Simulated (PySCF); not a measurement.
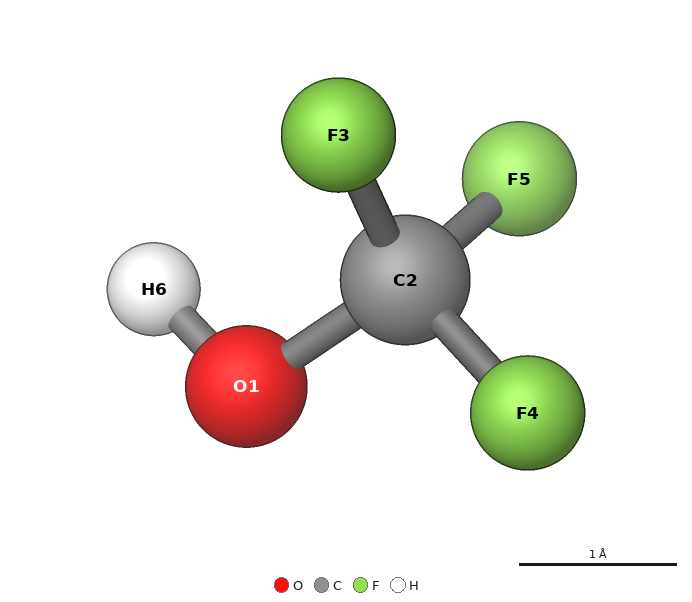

Orthographic view with a scale bar. Computed geometry: PBE0-D3(BJ)/def2-SVP optimisation. No frequency run is at hand to confirm it as a minimum.

Give an XYZ file in the frame of the picture: x to the right, y up, z towards the viewer, origin at the mean of the atomic positions.

```xyz
6
CHF3O
O   -0.76  -0.68  -0.39
C    0.26   0.00   0.16
F   -0.17   0.93   1.03
F    1.04  -0.85   0.80
F    0.98   0.65  -0.76
H   -1.35  -0.06  -0.83
```

The PBE0-D3(BJ)/def2-SVP geometry optimisation behind this (6 atoms in its input) took 22 s of wall time on one thread of Arm Neoverse N1, with a peak memory of 0.31 GiB. The host was shared with other jobs.
